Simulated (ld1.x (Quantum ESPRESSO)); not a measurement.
# A TM potential for nitrogen, from input to tests

Do these settings give a usable potential? It is generated, then checked for transferability, scattering, ghosts and hardness.

Program: ld1.x (Quantum ESPRESSO) 7.5. Reference atom: LDA (PW92), scalar-relativistic, spherical and spin-unpolarised. All values are calculated.

## Step 1: Settings

Typed settings, in words:

```json
{
  "element": "nitrogen (N, Z = 7)",
  "type": "norm-conserving Troullier–Martins (Kleinman–Bylander form)",
  "frozen core": "[He]",
  "valence charge": "5",
  "reference configuration": "2s1.5 2p3.5",
  "partial waves": "2p (bound): rc 2.05 bohr; 3d channel at 0.2 Ry: rc 2.00 bohr; 2s (bound): rc 0.75 bohr",
  "local potential": "the s channel",
  "core correction": "Bessel-smoothed model core, default radius (core density twice the valence density)"
}
```

An earlier all-electron run gives the scale for the radii.

All-electron outer shells of the reference configuration (LDA (PW92), scalar-relativistic, ld1.x):

```json
{"shell": "1s", "level (eV)": "-381.87", "outermost node (bohr)": "–", "outermost maximum (bohr)": "0.15"}
{"shell": "2s", "level (eV)": "-18.65", "outermost node (bohr)": "0.32", "outermost maximum (bohr)": "1.02"}
{"shell": "2p", "level (eV)": "-7.44", "outermost node (bohr)": "–", "outermost maximum (bohr)": "0.97"}
```

## Step 2: Generating the potential

Input file N.in:

```
 &input
   title='N', zed=7., rel=1, dft='PW', iswitch=3,
   config='[He] 2s1.5 2p3.5 3d-2',
   nld=3, rlderiv=2.25, eminld=-3.0, emaxld=5.0, deld=0.02
 /
 &inputp
   pseudotype=2, tm=.true., lloc=0,
   nlcc=.true., new_core_ps=.true.,
   file_pseudopw='N.UPF', file_wfcaegen='ae.wfc', file_wfcncgen='nc.wfc', file_beta='beta', file_chi='chi'
 /
3
2P  2  1   3.50   0.00  2.05  2.05  0.0
3D  3  2  -2.00   0.20  2.00  2.00  0.0
2S  1  0   1.50   0.00  0.75  0.75  0.0
 &test
   configts(1)='2s1.5 2p3.5'
 /
```

The run is started by

```sh
$ ld1.x < N.in > N.out
```

What the program wrote to N.out (without the banner and most projector matrices):

```text
     Program LD1 v.7.5
     --------------------------- All-electron run ----------------------------

     N
     scalar relativistic calculation

     atomic number is  7.00
     dft =PW   lsd =0 sic =0 latt =0  beta=0.20 tr2=1.0E-14
     Exchange-correlation= PW
                           (   1   4   0   0   0   0   0)
     mesh =1085 r(mesh) =  99.89202 a.u. xmin = -7.00 dx = 0.01250
     1 Ry =  13.60569312 eV, c = 137.03599908

     n l     nl                  e(Ry)          e(Ha)          e(eV)
     1 0     1S 1( 2.00)       -28.0669       -14.0334      -381.8693
     2 0     2S 1( 1.50)        -1.3705        -0.6852       -18.6466
     2 1     2P 1( 3.50)        -0.5470        -0.2735        -7.4420

     final scf error:  8.7E-15 reached in  17 iterations

     Etot =    -107.697664 Ry,     -53.848832 Ha,   -1465.301365 eV

     Ekin =     107.228165 Ry,      53.614082 Ha,    1458.913507 eV
     Encl =    -254.169101 Ry,    -127.084550 Ha,   -3458.146786 eV
     Eh   =      51.476727 Ry,      25.738363 Ha,     700.376545 eV
     Exc  =     -12.233455 Ry,      -6.116727 Ha,    -166.444631 eV

     normalization and overlap integrals

     s(1S/1S) =  1.000000  <r> =   0.2311  <r2> =    0.0723  r(max) =   0.1483
     s(2S/2S) =  1.000000  <r> =   1.3271  <r2> =    2.1413  r(max) =   1.0167
     s(2P/2P) =  1.000000  <r> =   1.4753  <r2> =    2.8775  r(max) =   0.9671

     ------------------------ End of All-electron run ------------------------

     --------------------- Generating NC pseudopotential ---------------------

      Generating local pot.: lloc=0, matching radius rcloc =   0.7500

      Computing core charge for nlcc:

       r > 0.40 : true rho core
      Core charge pseudized with two Bessel functions
      Integrated core pseudo-charge :   1.32

      Wfc   2P  rcut= 2.073  Using Troullier-Martins method

      Wfc   3D  rcut= 2.022  Using Troullier-Martins method

     ------------------- End of pseudopotential generation -------------------

     [... the all-electron block is printed once more ...]


     Computing logarithmic derivative in   2.24872
     Computing logarithmic derivative in   2.24872
     Computing the partial wave expansion
       no projector for channel:   0
     R is outside the sphere for l=    1 j= 0.00
     R is outside the sphere for l=    2 j= 0.00

     ---------------------- Testing the pseudopotential ----------------------

     N
     scalar relativistic calculation

     atomic number is  7.00   valence charge is  5.00
     dft =PW   lsd =0 sic =0 latt =0  beta=0.20 tr2=1.0E-14
     mesh =1085 r(mesh) =  99.89202 xmin = -7.00 dx = 0.01250

     n l     nl             e AE (Ry)        e PS (Ry)    De AE-PS (Ry)
     1 0     2S   1( 1.50)       -1.37050       -1.37050        0.00000
     2 1     2P   1( 3.50)       -0.54698       -0.54698        0.00000

     eps = 5.5E-15  iter = 17

     Etot =    -107.697664 Ry,     -53.848832 Ha,   -1465.301365 eV
     Etotps =   -21.996199 Ry,     -10.998100 Ha,    -299.273540 eV

     Ekin =      12.316622 Ry,       6.158311 Ha,     167.576176 eV
     Encl =     -38.221751 Ry,     -19.110876 Ha,    -520.033416 eV
     Ehrt =      15.874316 Ry,       7.937158 Ha,     215.981067 eV
     Ecxc =      -7.881121 Ry,      -3.940560 Ha,    -107.228111 eV
     (Ecc =      -3.386958 Ry,      -1.693479 Ha,     -46.081906 eV)
     Epseu=      -4.084265 Ry,      -2.042133 Ha,     -55.569257 eV

     ---------------------- End of pseudopotential test ----------------------
```

Wall time 0.95 s (1 thread of Neoverse-V1, shared host). This counts the later configuration tests of the new file too.

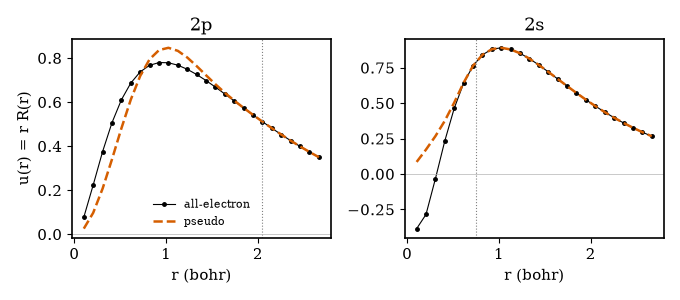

Bound waves of the atom and their pseudo partners (2p, 2s), with the matching radii dotted. The curves join 26 sampled radii.

[end of part 1 of 2]
